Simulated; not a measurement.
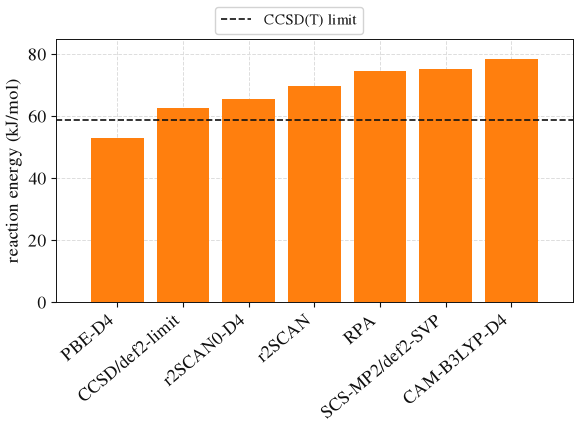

Electronic reaction energy of SiHCl₂F (F[SiH](Cl)Cl) + HI (I) → SiHICl₂ (Cl[SiH](Cl)I) + HF (F) (SMILES in brackets) at several levels (functionals in def2-TZVPP unless a basis is named), isolated molecules at PBE0-D4 triple-zeta geometries, minima by their frequencies, no zero-point or thermal terms. The line is frozen-core CCSD(T) at the basis limit (MP2 extrapolated from triple and quadruple zeta, plus CCSD(T) less MP2 in a smaller set). RPA holds a correlation term that converges slowly with the basis, so part of the distance to the limit is basis error. No dispersion term is added to r2SCAN. The distance of SCS-MP2/def2-SVP to the limit includes basis error. Core potentials past Kr. The limit lies 11.5 kJ/mol from CCSD(T)/def2-TZVPP, so the line itself is uncertain by a part of that.

Question: What do zero-point energy and temperature add?

Answer: Zero-point change 5.2 kJ/mol; at 298.15 K and 1 bar the CCSD(T) limit plus thermal terms gives an enthalpy of reaction of 65.7 and a free energy of 65.7 kJ/mol (harmonic PBE0-D4 modes, ideal gas).

Question: What range do the values span, the line included?

Answer: From 52.7 kJ/mol (PBE-D4) to 78.4 kJ/mol (CAM-B3LYP-D4).

Caveats: outer-core shells are correlated without core-valence functions, which makes the correlated values less sure; spin-orbit coupling is left out, and with I it can shift these values.
